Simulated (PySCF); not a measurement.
# C₇H₁₂O₂: magnetic properties

What do calculations give for the magnetic properties of C₇H₁₂O₂ (`C=CC(=O)OCCCC`)?

Computed with PySCF 2.14.0 and routines of our own; the level stands in each step. Atoms count from 0.

## Step 1: The system as given

21 atoms, charge 0, multiplicity 1; geometry from: GFN2-xTB.

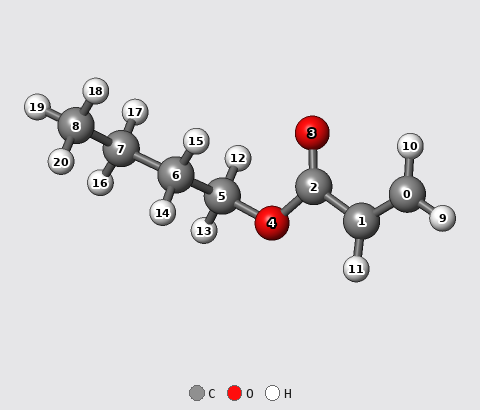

The starting geometry (carbon grey, oxygen red, hydrogen white).

## Step 2: Magnetic properties: GIAO B3LYP/pcSseg-1

Job settings and geometry (Å):

```
{"job": {"kind": "mag", "xc": "B3LYP", "basis": "pcSseg-1", "isotopologues": 0}, "charge": 0, "multiplicity": 1}
C      4.249233     0.868550     0.168495
C      3.313387    -0.006135     0.505614
C      2.023823    -0.063463    -0.218002
O      1.718321     0.635008    -1.152637
O      1.232619    -1.012014     0.302613
C     -0.060864    -1.167098    -0.276517
C     -1.044894    -0.135078     0.268599
C     -2.447425    -0.339728    -0.296505
C     -3.412266     0.723655     0.213964
H      5.193804     0.930785     0.680889
H      4.078441     1.553975    -0.645940
H      3.426924    -0.714776     1.311668
H      0.021179    -1.068518    -1.364301
H     -0.371708    -2.182014    -0.018808
H     -1.068221    -0.209360     1.358276
H     -0.684487     0.860752     0.002808
H     -2.812185    -1.330086    -0.014220
H     -2.405234    -0.298861    -1.386878
H     -3.072992     1.715253    -0.076611
H     -4.406153     0.566593    -0.198060
H     -3.480222     0.689504     1.299190
```

With the program's defaults for keys left out, this is: GIAO B3LYP/pcSseg-1 magnetisability, rotational g tensor and spin-rotation constants, non-relativistic, gas phase.

The run is started by

```bash
$ OMP_NUM_THREADS=1 python excited_run.py task.json out
```

One launch serves the whole session: the jobs run in the order shown.

The program printed:

```text
coarse grid: 17216 points
cycle   1  E = -424.0905017296  dE =  1.156e+00  |g| = 1.002e+00  |ddm| = 3.992e+00
cycle   2  E = -423.6456299111  dE =  4.449e-01  |g| = 1.827e+00  |ddm| = 2.190e+00
cycle   3  E = -424.2560205714  dE = -6.104e-01  |g| = 3.798e-01  |ddm| = 1.698e+00
cycle   4  E = -424.2830252781  dE = -2.700e-02  |g| = 1.039e-01  |ddm| = 3.180e-01
cycle   5  E = -424.2845305583  dE = -1.505e-03  |g| = 3.951e-02  |ddm| = 7.376e-02
cycle   6  E = -424.2848660389  dE = -3.355e-04  |g| = 7.112e-03  |ddm| = 3.109e-02
cycle   7  E = -424.2848764503  dE = -1.041e-05  |g| = 2.181e-03  |ddm| = 7.514e-03
cycle   8  E = -424.2848774692  dE = -1.019e-06  |g| = 6.216e-04  |ddm| = 2.305e-03
final grid: 165336 points
cycle   9  E = -424.3794741443  dE = -4.985e-05  |g| = 8.516e-03  |ddm| = 2.808e-02
cycle  10  E = -424.3794610995  dE =  1.304e-05  |g| = 1.165e-02  |ddm| = 1.447e-02
cycle  11  E = -424.3794906950  dE = -2.960e-05  |g| = 1.620e-03  |ddm| = 8.687e-03
cycle  12  E = -424.3794911511  dE = -4.561e-07  |g| = 2.852e-04  |ddm| = 1.210e-03
cycle  13  E = -424.3794911572  dE = -6.077e-09  |g| = 2.355e-04  |ddm| = 3.636e-04
cycle  14  E = -424.3794911673  dE = -1.019e-08  |g| = 4.671e-05  |ddm| = 1.779e-04
cycle  15  E = -424.3794911678  dE = -4.300e-10  |g| = 9.848e-06  |ddm| = 4.177e-05
converged SCF energy = -424.3794911678

Magnetisability tensor (1e-30 J/T^2)
    -1369.23       95.33       74.24
       95.33    -1379.74     -172.87
       74.24     -172.87    -1330.63
isotropic -1359.87   principal values   -1594.46  -1304.84  -1180.31
isotropic susceptibility -81.893 1e-6 cm^3/mol

Inertial axes            a          b          c
rot. const./GHz      4.5840     0.6286     0.6026
chi total           -81.928    -78.651    -85.101
chi diamagnetic    -390.477  -2078.033  -2160.935
chi paramagnetic    308.549   1999.382   2075.834
quadrupole/D A        9.703     -4.594     -5.109
g nuclear            0.6228     0.5863     0.5855
g electronic        -0.6645    -0.5905    -0.5877
g total             -0.0417    -0.0042    -0.0021

Spin-rotation constants (kHz, H = +C I.J)
atom  isotope        aa         bb         cc
  9     1H        0.260     -0.069     -0.041
 10     1H       -0.420      0.018     -0.025
 11     1H       -0.461      0.014     -0.023
 12     1H       -0.422     -0.058      0.030
 13     1H       -0.402      0.025     -0.065
 14     1H       -0.489     -0.070      0.014
 15     1H       -0.375      0.013     -0.073
 16     1H       -0.398      0.004     -0.071
 17     1H       -0.492     -0.067      0.011
 18     1H       -0.428      0.006     -0.070
 19     1H        0.030     -0.070     -0.054
 20     1H       -0.508     -0.067      0.010
  0    13C*       1.796      0.206      0.166
  1    13C*       1.673      0.208      0.178
  2    13C*       2.291      0.226      0.177
  3    17O*      -2.033     -0.294     -0.139
  4    17O*      -1.260     -0.133     -0.134
  5    13C*       0.850      0.159      0.147
  6    13C*       0.745      0.124      0.107
  7    13C*       0.729      0.100      0.095
  8    13C*       0.658      0.093      0.091
* in the singly substituted isotopologue
```

Run time: 35 s. Hardware: 1 thread of Intel Xeon 6975P-C, shared host; peak memory 1 GiB.

Key values:

| quantity | value |
| --- | --- |
| magnetisability | -1360·10⁻³⁰ J/T² |
| molar susceptibility | -81.9·10⁻⁶ cm³/mol |
| rotational g (a, b, c) | -0.0417, -0.0042, -0.0021 |

## Step 3: Magnetic properties: common gauge origin B97-2/3-21G

The job, as its differences from that of step 2:

```diff
@@ -1,2 +1,2 @@
-{"job": {"kind": "mag", "xc": "B3LYP", "basis": "pcSseg-1", "isotopologues": 0}, "charge": 0, "multiplicity": 1}
+{"job": {"kind": "mag", "xc": "B97-2", "basis": "3-21G", "scf": {"conv": 1e-06}, "gauge": [0, 0, 0]}, "charge": 0, "multiplicity": 1}
 C      4.249233     0.868550     0.168495
```

With the program's defaults for keys left out, this is: common gauge origin B97-2/3-21G magnetisability, rotational g tensor and spin-rotation constants, non-relativistic, gas phase.

The program printed:

```text
final grid: 165336 points
cycle   1  E = -421.7734538914  dE =  1.039e+00  |g| = 8.937e-01  |ddm| = 4.377e+00
cycle   2  E = -421.3869535406  dE =  3.865e-01  |g| = 1.668e+00  |ddm| = 2.448e+00
cycle   3  E = -421.9096028688  dE = -5.226e-01  |g| = 3.624e-01  |ddm| = 1.880e+00
cycle   4  E = -421.9351911039  dE = -2.559e-02  |g| = 7.444e-02  |ddm| = 3.683e-01
cycle   5  E = -421.9360523109  dE = -8.612e-04  |g| = 2.594e-02  |ddm| = 7.477e-02
cycle   6  E = -421.9362070129  dE = -1.547e-04  |g| = 5.149e-03  |ddm| = 3.057e-02
cycle   7  E = -421.9362128720  dE = -5.859e-06  |g| = 1.565e-03  |ddm| = 6.595e-03
cycle   8  E = -421.9362133732  dE = -5.011e-07  |g| = 6.100e-04  |ddm| = 2.118e-03
converged SCF energy = -421.9362133732

Magnetisability tensor (1e-30 J/T^2)
    -4014.58      595.26     -278.92
      595.26   -18581.99     1923.91
     -278.92     1923.91   -19488.95
isotropic -14028.51   principal values  -21032.46 -17065.40  -3987.67
isotropic susceptibility -844.816 1e-6 cm^3/mol

Inertial axes            a          b          c
rot. const./GHz      4.5840     0.6286     0.6026
chi total          -240.411  -1175.490  -1118.549
chi diamagnetic    -387.983  -2075.398  -2158.330
chi paramagnetic    147.572    899.909   1039.781
quadrupole/D A        9.846     -4.691     -5.155
g nuclear            0.6228     0.5863     0.5855
g electronic        -0.3178    -0.2658    -0.2944
g total              0.3050     0.3205     0.2912

Spin-rotation constants (kHz, H = +C I.J)
atom  isotope        aa         bb         cc
  9     1H        0.214      0.804      0.617
 10     1H        0.018     -0.059      0.128
 11     1H       -0.029      0.061     -0.116
 12     1H       -0.671     -0.307     -0.352
 13     1H        0.855     -0.198     -0.062
 14     1H       -0.514     -0.302     -0.275
 15     1H       -1.189     -0.499     -0.551
 16     1H       -0.647      0.125      0.059
 17     1H       -0.603     -0.170     -0.134
 18     1H        0.458     -0.251     -0.170
 19     1H       -0.377      0.632      0.655
 20     1H       -0.255      0.094      0.045
  0    13C*       1.221      0.211      0.161
  1    13C*       1.022      0.096      0.051
  2    13C*       1.249      0.036      0.007
  3    17O*      -1.993     -0.207     -0.092
  4    17O*      -1.063     -0.043     -0.073
  5    13C*       0.322     -0.012     -0.017
  6    13C*       0.133     -0.050     -0.059
  7    13C*       0.159     -0.002     -0.006
  8    13C*       0.248      0.060      0.057
* in the singly substituted isotopologue
```

It took 4.9 s on 1 thread of Intel Xeon 6975P-C, shared host; peak memory 0.55 GiB.

The run ended normally, but its values are not to be used for the molecule: a common gauge origin replaces GIAOs, so the magnetic properties depend on where the origin lies.

## Step 4: Magnetic properties: GIAO PW91/pcSseg-1

The job, as its differences from that of step 3:

```diff
@@ -1,2 +1,2 @@
-{"job": {"kind": "mag", "xc": "B97-2", "basis": "3-21G", "scf": {"conv": 1e-06}, "gauge": [0, 0, 0]}, "charge": 0, "multiplicity": 1}
+{"job": {"kind": "mag", "xc": "PW91", "basis": "pcSseg-1", "scf": {"diis": false, "max_cycle": 83}}, "charge": 0, "multiplicity": 1}
 C      4.249233     0.868550     0.168495
```

Level: GIAO PW91/pcSseg-1 magnetisability, rotational g tensor and spin-rotation constants, non-relativistic, gas phase.

The program printed:

```text
final grid: 165336 points
cycle   1  E = -423.9583229234  dE =  9.931e-01  |g| = 1.102e+00  |ddm| = 4.043e+00
cycle   2  E = -423.0149069484  dE =  9.434e-01  |g| = 2.371e+00  |ddm| = 3.178e+00
cycle   3  E = -421.4098830372  dE =  1.605e+00  |g| = 3.988e+00  |ddm| = 4.155e+00
cycle   4  E = -410.4254200330  dE =  1.098e+01  |g| = 5.494e+00  |ddm| = 1.147e+01
cycle   5  E = -350.0851935884  dE =  6.034e+01  |g| = 1.536e+01  |ddm| = 2.565e+01
cycle   6  E = -172.2323276472  dE =  1.779e+02  |g| = 2.300e+01  |ddm| = 6.873e+01
cycle   7  E = -30.0826017822  dE =  1.421e+02  |g| = 2.698e+01  |ddm| = 7.561e+01
cycle   8  E = 7.7452754615  dE =  3.783e+01  |g| = 2.464e+01  |ddm| = 3.075e+01
cycle   9  E = 164.0519024269  dE =  1.563e+02  |g| = 2.955e+01  |ddm| = 2.966e+01
cycle  10  E = 13.4547726599  dE = -1.506e+02  |g| = 2.423e+01  |ddm| = 3.046e+01
[... 63 cycles left out ...]
cycle  74  E = 13.0435329628  dE = -1.681e+02  |g| = 2.419e+01  |ddm| = 3.132e+01
cycle  75  E = 181.1375055800  dE =  1.681e+02  |g| = 2.879e+01  |ddm| = 3.132e+01
cycle  76  E = 13.0435329628  dE = -1.681e+02  |g| = 2.419e+01  |ddm| = 3.132e+01
cycle  77  E = 181.1375055800  dE =  1.681e+02  |g| = 2.879e+01  |ddm| = 3.132e+01
cycle  78  E = 13.0435329628  dE = -1.681e+02  |g| = 2.419e+01  |ddm| = 3.132e+01
cycle  79  E = 181.1375055800  dE =  1.681e+02  |g| = 2.879e+01  |ddm| = 3.132e+01
cycle  80  E = 13.0435329628  dE = -1.681e+02  |g| = 2.419e+01  |ddm| = 3.132e+01
cycle  81  E = 181.1375055800  dE =  1.681e+02  |g| = 2.879e+01  |ddm| = 3.132e+01
cycle  82  E = 13.0435329628  dE = -1.681e+02  |g| = 2.419e+01  |ddm| = 3.132e+01
cycle  83  E = 181.1375055800  dE =  1.681e+02  |g| = 2.879e+01  |ddm| = 3.132e+01
SCF not converged, last energy = 181.1375055800
```

Run time: 2.5 min. Hardware: 1 thread of Intel Xeon 6975P-C, shared host; peak memory 0.56 GiB.

Diagnosis: The SCF swings between two densities 168.09 Eh apart: plain iteration without DIIS overshoots. Cure: turn DIIS on. Numbers printed on the way are no properties of the molecule.

## Step 5: Summary of results

```
                                            quantity                               value
       magnetisability (step 2, GIAO B3LYP/pcSseg-1)                    -1360·10⁻³⁰ J/T²
  molar susceptibility (step 2, GIAO B3LYP/pcSseg-1)                  -81.9·10⁻⁶ cm³/mol
rotational g (a, b, c) (step 2, GIAO B3LYP/pcSseg-1)           -0.0417, -0.0042, -0.0021
                                                runs  1 failed, 1 ended on unsound input
```

The values above hold for this geometry and these levels alone. Vibrational averaging and real surroundings are missing from these values.
